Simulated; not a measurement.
# How bonds meet in 50SiO₂–43CaO–7P₂O₅ (mol %) glass

A 50SiO₂–43CaO–7P₂O₅ (mol %) glass at 2.66 g/cm³. 85 atoms were held at 4000 K as a melt, then quenched to 300 K at 30 K/ps, with the pair potential of Pedone and co-workers (2006); the structure is a snapshot at 300 K.

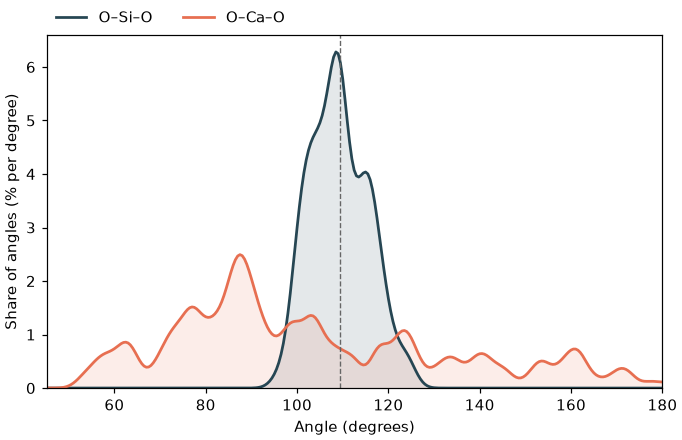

The O–Si–O angles average 109.3° with a standard deviation of 6.2°; every Si atom has four neighbours, and a regular tetrahedron has 109.5° (dashed). The O–Ca–O angles average 103.1° with a standard deviation of 30.1°; 7 of the 13 Ca atoms have five neighbours, 3 six and 3 seven, counted to 3.0 Å. The curves are smoothed by 2°.

Unless a measurement is named, the values are calculated.

The run (SCF, PBE, Ca13Si15P4O53, 85 atoms, k-mesh 1×1×1, cutoff 420 eV) took 15 s on 4 threads of Intel Xeon Platinum 8175M at 2.50GHz (Skylake/Cascade Lake), shared host.
